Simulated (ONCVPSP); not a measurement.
# S: pseudopotential generation

Sulfur (S, Z = 16), core [Ne], reference valence 3s1 3p5, valence charge 6. Level asked for: ONCV potential, PBE, scalar-relativistic, made with ONCVPSP 4.0.1.

## Input file
```
# ATOM AND REFERENCE CONFIGURATION
# atsym  z   nc   nv     iexc    psfile
  S 16.00    3    2        4      upf
#
#   n    l    f
    1    0    2.00
    2    0    2.00
    2    1    6.00
    3    0    1.00
    3    1    5.00
#
# PSEUDOPOTENTIAL AND OPTIMIZATION
# lmax
    1
#
#   l,   rc,      ep,       ncon, nbas, qcut
    0    1.45    0.00    4    9    4.80
    1    1.20    0.00    4    7    5.50
#
# LOCAL POTENTIAL
# lloc, lpopt,  rc(5),   dvloc0
    0    5    1.45    0.00
#
# VANDERBILT-KLEINMAN-BYLANDER PROJECTORs
# l, nproj, debl
    0    0    0.70
    1    2    0.70
#
# MODEL CORE CHARGE
# icmod, fcfact, rcfact
    0    0.00    0.00
#
# LOG DERIVATIVE ANALYSIS
# epsh1, epsh2, depsh
   -2.00    5.00    0.02
#
# OUTPUT GRID
# rlmax, drl
    6.00    0.01
#
# TEST CONFIGURATIONS
# ncnf
    4
# nvcnf
#   n    l    f
    2
    3    0    2.00
    3    1    4.00
#
    2
    3    0    2.00
    3    1    3.00
#
    2
    3    0    2.00
    3    1    2.00
#
    2
    3    0    1.00
    3    1    4.00
#
```

Hardware: 1 CPU thread, shared host.

Launched with:
```bash
oncvpsp.x < S.dat > S.out
```

## Log (extracts)
```
ONCVPSP  (Optimized Norm-Conservinng Vanderbilt PSeudopotential)
scalar-relativistic version 4.0.1

ONCVPSP  (Optimized Norm-Conservinng Vanderbilt PSeudopotential)
scalar-relativistic version 4.0.1 03/01/2019

While it is not required under the terms of the GNU GPL, it is
suggested that you cite D. R. Hamann, Phys. Rev. B 88, 085117 (2013)
in any publication utilizing these pseudopotentials.

test_data: rc < rc(lloc) for l = 1.  Not allowed.
ERROR: test_data found   1 ERROR; stopping
```

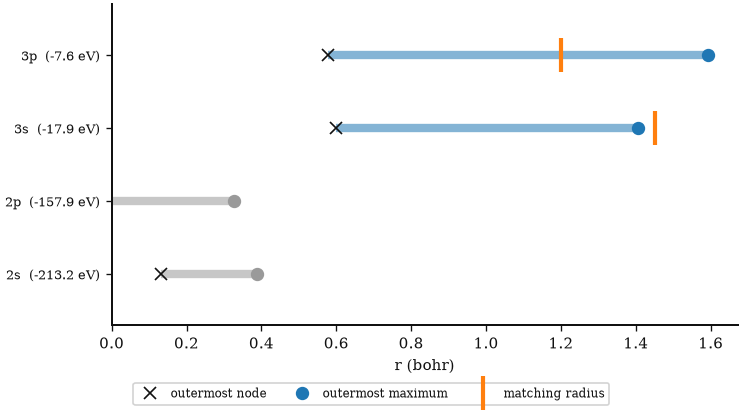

Outer shells of the all-electron reference atom: each bar runs from the outermost node (or the nucleus) to the outermost maximum of u(r); the tick is the radius chosen for the pseudo-wave. Shells without a tick have no pseudo-wave of their own. Levels, nodes and maxima are from ld1.x, scalar-relativistic.

- Radii against the shells: 3s: 1.45 bohr, outside the maximum; 3p: 1.20 bohr, between node and maximum.

## What the run reported

| quantity | value |
| --- | --- |
| outcome | refused by the program |

## What went wrong

The generator stopped with the message “test_data: rc < rc(lloc) for l = 1. Not allowed.”. In words: the input breaks a rule of the program: no channel may have a smaller radius than the local channel.

Time and hardware: the ONCVPSP run behind this lasted 0.01 s of wall time on one thread (processor not recorded).
